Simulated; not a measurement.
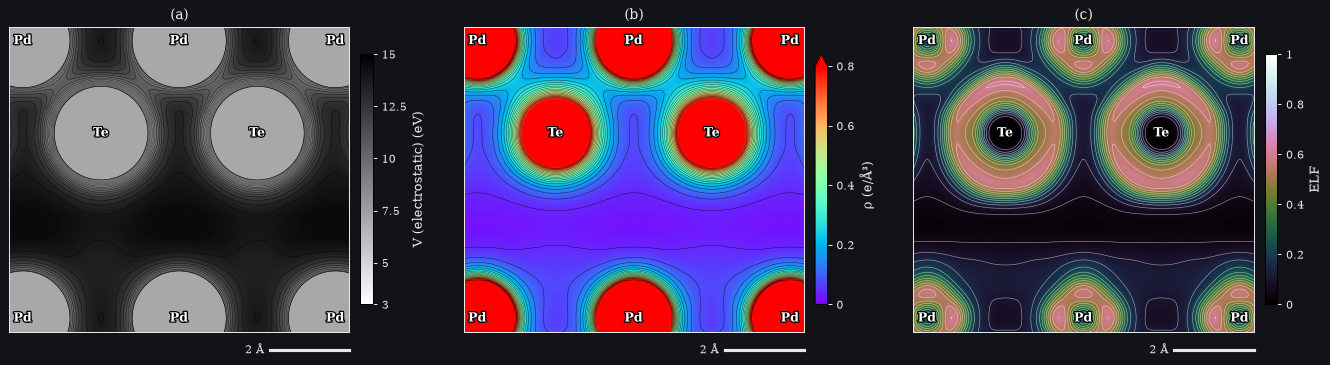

*TePd. (a) electrostatic potential (local pseudopotential plus Hartree) felt by an electron; (b) valence pseudo-density; (c) electron localisation function on the (110) plane of the conventional cell. Grey discs cover the atomic cores in the potential map.*

Space group P-6m2; a generated structure, not necessarily the stable one; built by placing these elements on a known structure type; computed pressure about −9 GPa in this cell.

Level of theory: Kohn-Sham DFT of a periodic cell, B3LYP, built-in PAW.

In a PAW calculation such maps are meaningful between the atoms, not at the nuclei.

```
Pd Te
1.0
     4.03477    0.00000    0.00000
    -2.01739    3.49422    0.00000
     0.00000    0.00000    3.93774
Pd Te
1 1
Direct
  0.00000 0.00000 0.00000
  0.66667 0.33333 0.50000
```

Question: What does the map show?

Answer: The plane passes through Pd and Te nuclei.
Te–Pd (3.05 Å): the density is about 0.22 e/Å³ at the midpoint; the ELF is about 0.30 at the midpoint and 0.20 at its lowest between the atoms (no shared electron pair shows on this line).
Between the atoms the lowest density in this plane is 0.02 e/Å³.
The features right at Pd lie inside the PAW spheres, where the map follows smoothed inner orbitals and isn't to be read closely.
Outside the cores the potential energy rises away from the atoms and is highest about 2.3 Å from the nearest atoms; its zero is arbitrary.

Cost: the B3LYP single point behind this (2 atoms in its input) took 12 s on one NVIDIA H100 GPU, with 2 threads of AMD EPYC 7R13 (Zen 3). The host was shared, so the time is rough. The program was a development build.
